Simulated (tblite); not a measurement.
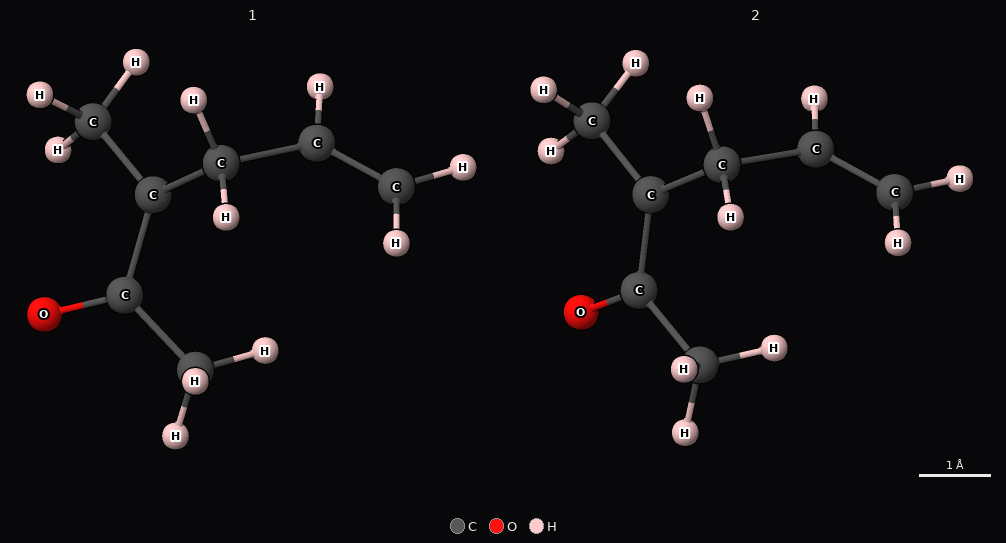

Two geometries of C₇H₁₁O (multiplicity 2), drawn at one scale. One is the start of a relaxation, the other its converged end. A ball-and-stick model, seen at a tilt.

These are results of GFN2-xTB geometry optimisation, gas phase (tblite 0.8.0), not measurements. 

Which one is relaxed?

Answer. Structure 2 is the relaxed one. The atom that moves furthest after the best rigid fit is the O atom (0.84 Å). Largest moves by element: O 0.84 Å, H 0.34 Å, C 0.27 Å. Among the contacts that change: C–C 1.487 → 1.432 Å, C–C 1.507 → 1.489 Å, C–C 1.336 → 1.319 Å, C–H 1.091 → 1.078 Å. Among the angles between lasting bonds that change: H–C–H 105.9° → 108.9°, H–C–H 106.8° → 109.8°, C–C–C 120.8° → 123.1°. Groups turn about C–C by about 25°. After 74 geometry steps the energy has fallen by 23.1 kJ/mol. Cost: 0.39 s on 1 thread of Arm Neoverse V2 (shared host).
